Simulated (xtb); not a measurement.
Molecular dynamics, with input and output: CH4AlFN2 (charge +1) (part 1 of 3)

The run: molecular dynamics of CH4AlFN2, charge +1, multiplicity 2. Method and program: GFN2-xTB, GBSA solvent dmf (xtb 6.7.1).

The geometry was optimised with GFN2-xTB.

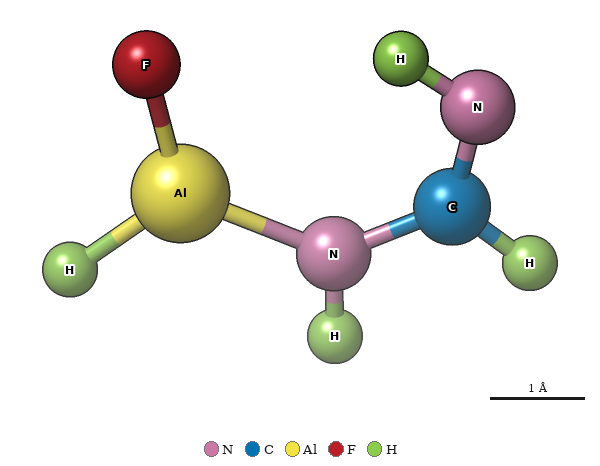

Fig. 1: The starting structure (ball-and-stick view, seen at a tilt). Sticks mark near contacts. Bond lengths as drawn: Al–F 1.65 Å, Al–H 1.51 Å, Al–N 1.81 Å, C–H 1.09 Å, C–N 1.25 to 1.39 Å and H–N 1.02 Å.

### Input (coord)
```
$coord
      1.728723348534     -1.161040172066      3.045013970368  n
      2.335661805789      0.105184045823      1.138268972264  c
      0.788042250135      0.732215960961     -0.882959413922  n
     -2.493584328298      0.013638153441     -1.506196759002  al
     -4.440605059296     -1.652975566554      0.253221410974  f
     -0.112011626311     -1.745655294610      3.034860471900  h
      4.273645866459      0.788172641237      1.029838376959  h
      1.680219748093      1.776255629746     -2.225694863145  h
     -3.592662270463      1.057088227676     -3.918666483127  h
$end
```

### File .CHRG
```
1
```

### File .UHF
```
1
```

### File input.inp
```
$md
   temp=200
   time=1
   step=2
   dump=40
   hmass=2
   shake=1
   sccacc=0.5
$end
```

Run on 1 thread of Intel Xeon (Sapphire Rapids), 192 GiB of memory available, shared host.

Launched with:
```bash
xtb coord --gfn2 --input input.inp --omd --gbsa dmf | tee xtb.out
```

### What the program printed
```
* xtb version 6.7.1
   ID    Z sym.   atoms
    1    7 n      1, 3
    2    6 c      2
    3   13 al     4
    4    9 f      5
    5    1 h      6-9

           -------------------------------------------------
          |                Calculation Setup                |
           -------------------------------------------------

          program call               : xtb coord --gfn2 --input input.inp --omd --gbsa dmf
          coordinate file            : coord
          omp threads                :                     1

           -------------------------------------------------
          |                 G F N 2 - x T B                 |
           -------------------------------------------------

      * Hamiltonian:
        H0-scaling (s, p, d)           1.850000    2.230000    2.230000
        zeta-weighting                 0.500000
      * Dispersion:
        s8                             2.700000
        a1                             0.520000
        a2                             5.000000
        s9                             5.000000
      * Repulsion:
        kExp                           1.500000    1.000000
        rExp                           1.000000
      * Coulomb:
        alpha                          2.000000
        third order                    shell-resolved
        anisotropic                    true
        a3                             3.000000
        a5                             4.000000
        cn-shift                       1.200000
        cn-exp                         4.000000
        max-rad                        5.000000

      * Solvation model:               GBSA
        Solvent                        dmf
        Parameter file                 internal GFN2-xTB/GBSA
        Dielectric constant                3.7000E+01
        Reference state                gsolv [1 M gas/solution]
        Free energy shift                  3.3571E-03 Eh       2.1066E+00 kcal/mol
        Temperature                        2.0000E+02 K
        Density                            9.5000E-01 kg/L
        Solvent mass                       7.3100E+01 g/mol
        Interaction kernel             Still
        Born radius scaling (c1)           1.7181E+00
        Born radii integrator          GBOBC
        Born offset                        0.0000E+00 a0       0.0000E+00 AA
        H-bond correction              true
        Ion screening                  false
        Surface tension                    1.0000E-05 Eh       1.5569E+01 dyn/cm
        Grid points                               230 per atom

          ...................................................
          :                      SETUP                      :
          :.................................................:
          :  # basis functions                  30          :
          :  # atomic orbitals                  29          :
          :  # shells                           15          :
          :  # electrons                        27          :
          :  max. iterations                   250          :
          :  Hamiltonian                  GFN2-xTB          :
          :  restarted?                      false          :
          :  GBSA solvation                   true          :
          :  PC potential                    false          :
          :  electronic temp.          300.0000000     K    :
          :  accuracy                    1.0000000          :
          :  -> integral cutoff          0.2500000E+02      :
          :  -> integral neglect         0.1000000E-07      :
          :  -> SCF convergence          0.1000000E-05 Eh   :
          :  -> wf. convergence          0.1000000E-03 e    :
          :  Broyden damping             0.4000000          :
          :  net charge                          1          :
          :  unpaired electrons                  1          :
          ...................................................

 iter      E             dE          RMSdq      gap      omega  full diag
   1    -15.5552572 -0.155553E+02  0.177E+01    3.80       0.0  T
   2    -15.5921491 -0.368919E-01  0.829E+00    4.88       1.0  T
   3    -15.5200187  0.721304E-01  0.682E+00    2.98       1.0  T
   4    -15.5825592 -0.625405E-01  0.352E+00    4.72       1.0  T
   5    -15.6402298 -0.576706E-01  0.134E+00    4.68       1.0  T
   6    -15.6439306 -0.370080E-02  0.458E-01    4.70       1.0  T
   7    -15.6420128  0.191775E-02  0.886E-01    4.79       1.0  T
   8    -15.6443007 -0.228788E-02  0.148E-01    4.80       1.0  T
   9    -15.6443160 -0.153300E-04  0.110E-01    4.79       1.0  T
  10    -15.6443298 -0.137244E-04  0.485E-02    4.79       1.0  T
  11    -15.6443338 -0.404251E-05  0.156E-02    4.79       2.1  T
  12    -15.6443341 -0.257829E-06  0.742E-03    4.79       4.5  T
  13    -15.6443341 -0.399243E-07  0.607E-03    4.79       5.5  T
  14    -15.6443342 -0.475913E-07  0.229E-03    4.79      14.5  T
  15    -15.6443342 -0.214834E-07  0.123E-03    4.79      27.1  T
  16    -15.6443342 -0.670521E-08  0.164E-04    4.79     203.6  T
  17    -15.6443342 -0.426041E-10  0.285E-05    4.79    1169.8  T

   *** convergence criteria satisfied after 17 iterations ***

         #    Occupation            Energy/Eh            Energy/eV
      -------------------------------------------------------------
         1        2.0000           -0.8606906             -23.4206
       ...           ...                  ...                  ...
         8        2.0000           -0.5697399             -15.5034
         9        2.0000           -0.5605879             -15.2544
        10        2.0000           -0.5604840             -15.2515
        11        2.0000           -0.5343070             -14.5392
        12        2.0000           -0.5039657             -13.7136
        13        1.9688           -0.4891688             -13.3110
        14        1.0312           -0.4826386             -13.1333 (HOMO)
        15                         -0.3065834              -8.3426 (LUMO)
        16                         -0.3021747              -8.2226
        17                         -0.2398634              -6.5270
        18                         -0.1954225              -5.3177
        19                         -0.1651731              -4.4946
       ...                                ...                  ...
        29                          1.1684017              31.7938
      -------------------------------------------------------------
                  HL-Gap            0.1760552 Eh            4.7907 eV
             Fermi-level           -0.4402573 Eh          -11.9800 eV

 SCC (total)                   0 d,  0 h,  0 min,  0.006 sec
 SCC setup                      ...        0 min,  0.000 sec (  3.680%)
 Dispersion                     ...        0 min,  0.000 sec (  0.661%)
 classical contributions        ...        0 min,  0.000 sec (  0.206%)
 integral evaluation            ...        0 min,  0.001 sec ( 13.311%)
 iterations                     ...        0 min,  0.003 sec ( 56.759%)
 molecular gradient             ...        0 min,  0.001 sec ( 23.644%)
 printout                       ...        0 min,  0.000 sec (  1.606%)

         :::::::::::::::::::::::::::::::::::::::::::::::::::::
         ::                     SUMMARY                     ::
         :::::::::::::::::::::::::::::::::::::::::::::::::::::
         :: total energy             -15.492015937870 Eh    ::
         :: total w/o Gsasa/hb       -15.477337105746 Eh    ::
         :: gradient norm              0.051633153288 Eh/a0 ::
         :: HOMO-LUMO gap              4.790705567076 eV    ::
         ::.................................................::
         :: SCC energy               -15.644331718406 Eh    ::
         :: -> isotropic ES            0.148308168428 Eh    ::
         :: -> anisotropic ES         -0.011439517759 Eh    ::
         :: -> anisotropic XC          0.002503202862 Eh    ::
         :: -> dispersion             -0.003561532866 Eh    ::
         :: -> Gsolv                  -0.090054061628 Eh    ::
         ::    -> Gelec               -0.075375229504 Eh    ::
         ::    -> Gsasa               -0.009235168605 Eh    ::
         ::    -> Ghb                 -0.008800732609 Eh    ::
         ::    -> Gshift               0.003357069090 Eh    ::
         :: repulsion energy           0.152315780536 Eh    ::
         :: add. restraining           0.000000000000 Eh    ::
         :: total charge               1.000000000000 e     ::
         :::::::::::::::::::::::::::::::::::::::::::::::::::::

      -----------------------------------------------------------
     |                   =====================                   |
     |                        A N C O P T                        |
     |                   =====================                   |
     |               Approximate Normal Coordinate               |
     |                Rational Function Optimizer                |
      -----------------------------------------------------------
      -----------------------------------------------------------
     |                   =====================                   |
     |                        A N C O P T                        |
     |                   =====================                   |
     |               Approximate Normal Coordinate               |
     |                Rational Function Optimizer                |
      -----------------------------------------------------------

          ...................................................
          :                      SETUP                      :
          :.................................................:
          :   optimization level             loose          :
          :   max. optcycles                   200          :
          :   ANC micro-cycles                  20          :
          :   degrees of freedom                21          :
          :.................................................:
          :   RF solver                   davidson          :
          :   write xtbopt.log                true          :
          :   linear?                        false          :
          :   energy convergence         0.5000000E-04 Eh   :
          :   grad. convergence          0.4000000E-02 Eh/α :
          :   maxmium RF displ.          1.0000000          :
          :   Hlow (freq-cutoff)         0.1000000E-01      :
          :   Hmax (freq-cutoff)         5.0000000          :
          :   S6 in model hess.         20.0000000          :
          ...................................................

generating ANC from exact Hessian ...
Using Lindh-Hessian (1995)
 Shifting diagonal of input Hessian by    7.5159219206197107E-003
 Lowest  eigenvalues of input Hessian
    0.000000    0.000000    0.000000    0.000000    0.000000    0.000000
    0.010000    0.013257    0.018097    0.038367    0.038713    0.048225
    0.060740    0.076536    0.112895    0.129120    0.183261    0.184700
 Highest eigenvalues
    0.921861    1.113438    1.257232    1.532308    1.775965    2.215411

........................................................................
.............................. CYCLE    1 ..............................
........................................................................

 iter      E             dE          RMSdq      gap      omega  full diag
   1    -15.6443342 -0.156443E+02  0.220E-05    4.79       0.0  T
   2    -15.6443342  0.116263E-10  0.474E-05    4.79     703.0  T
   3    -15.6443342 -0.136922E-10  0.599E-06    4.79    5563.5  T
     SCC iter.                  ...        0 min,  0.002 sec
     gradient                   ...        0 min,  0.002 sec
 * total energy  :   -15.4920159 Eh     change       -0.1787015E-11 Eh
   gradient norm :     0.0516331 Eh/α   predicted     0.0000000E+00 (-100.00%)
   displ. norm   :     0.1840477 α      lambda       -0.4855356E-02
   maximum displ.:     0.1044345 α      in ANC's #7, #3, #9, ...

........................................................................
.............................. CYCLE    2 ..............................
........................................................................

 iter      E             dE          RMSdq      gap      omega  full diag
   1    -15.6482919 -0.156483E+02  0.521E-01    4.79       0.0  T
   2    -15.6481608  0.131060E-03  0.343E-01    4.79       1.0  T
   3    -15.6477512  0.409578E-03  0.428E-01    4.76       1.0  T
   4    -15.6483372 -0.585953E-03  0.133E-01    4.81       1.0  T
   5    -15.6484796 -0.142396E-03  0.419E-02    4.81       1.0  T
   6    -15.6484795  0.136242E-06  0.218E-02    4.81       1.5  T
   7    -15.6484805 -0.103621E-05  0.348E-03    4.81       9.6  T
   8    -15.6484805 -0.207582E-07  0.101E-03    4.81      32.9  T
   9    -15.6484805  0.196986E-09  0.734E-04    4.81      45.4  T
  10    -15.6484805 -0.776419E-09  0.223E-04    4.81     149.6  T
     SCC iter.                  ...        0 min,  0.003 sec
     gradient                   ...        0 min,  0.001 sec
 * total energy  :   -15.4960697 Eh     change       -0.4053742E-02 Eh
   gradient norm :     0.0327530 Eh/α   predicted    -0.2509911E-02 ( -38.08%)
   displ. norm   :     0.3746059 α      lambda       -0.6726416E-02
   maximum displ.:     0.2310772 α      in ANC's #7, #3, #10, ...

........................................................................
.............................. CYCLE    3 ..............................
........................................................................
```

Time and hardware: the xtb run behind this (9 atoms in its input) took 2.2 s of wall time on one thread of Intel Xeon Platinum 8488C (Sapphire Rapids). The machine was shared with other jobs, which can slow a run.
